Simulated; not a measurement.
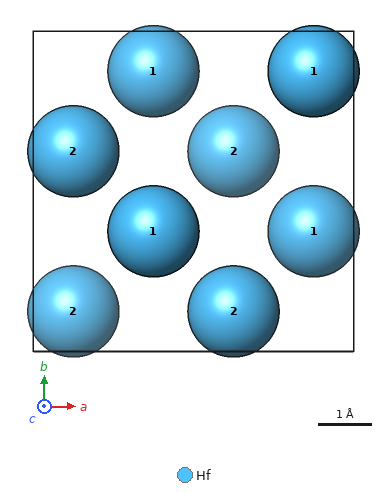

**Figure 1.** The structure as given in the input (spheres-only view of the cell 4 times as large as that of the calculation, set on its symmetry axes, along the c axis; atoms are numbered from 1 in the order of the input). An atom can appear more than once, as a periodic image.

Hf: single-point calculation

Hf (Fd-3m, 2 atoms in the cell), set up with DFT, LDA, plane waves, PAW.

## Input
```yaml
crystal:
  lattice:
    - [0.0, 3.0262024136, 3.0262024136]
    - [3.0262024136, 0.0, 3.0262024136]
    - [3.0262024136, 3.0262024136, 0.0]
  atoms:
    - { symbol: Hf, position: [-0.125, -0.125, -0.125] }
    - { symbol: Hf, position: [0.125, 0.125, 0.125] }
kpoints:
  mp_grid: { grid: [11, 11, 11] }
scf:
  occupations: { method: fermi_dirac, width: 0.05 }
  max_iter: 100
hamiltonian:
  xc: lda
  pseudopotentials: { kind: paw }
output:
  forces: true
  stress: true
  eigenvalues: true
  populations: true
magnetization:
  spin_polarized: many
```

Machine: 1 thread of Arm Neoverse V1, 112 GiB of memory available, shared host.

Run as:
```bash
dft run input.yaml --threads 1 --pin off --max-ram 2048MiB --backend cpu --events-out ev --progress --plain --runs-dir out
```

## What the program printed
```
Error: YAML parse error: error: line 23 column 19: invalid boolean (strict mode expects true/false)
  --> <input>:23:19
   |
21 |   populations: true
22 | magnetization:
23 |   spin_polarized: many
   |                   ^ invalid boolean (strict mode expects true/false)
```

## What the run reported

| quantity | value |
| --- | --- |
| outcome | refused by the program |
| space group (tolerance 0.01 Å) | Fd-3m (227) |

## Diagnosis

A setting was made wrong on purpose: a value of the wrong type (`magnetization.spin_polarized`). The program refused the input: “YAML parse error: error: line 23 column 19: invalid boolean (strict mode expects true/false) --> <input>:23:19 | 21 | populations: true 22 | magnetization: 23 | spin_polarized: many | ^ invalid boolean (strict mode expects true/false)”

Timing: the run behind this (2 atoms in its input) lasted 0.02 s of wall time on one thread of Arm Neoverse V1. The machine was shared with other jobs. The program was a development build.
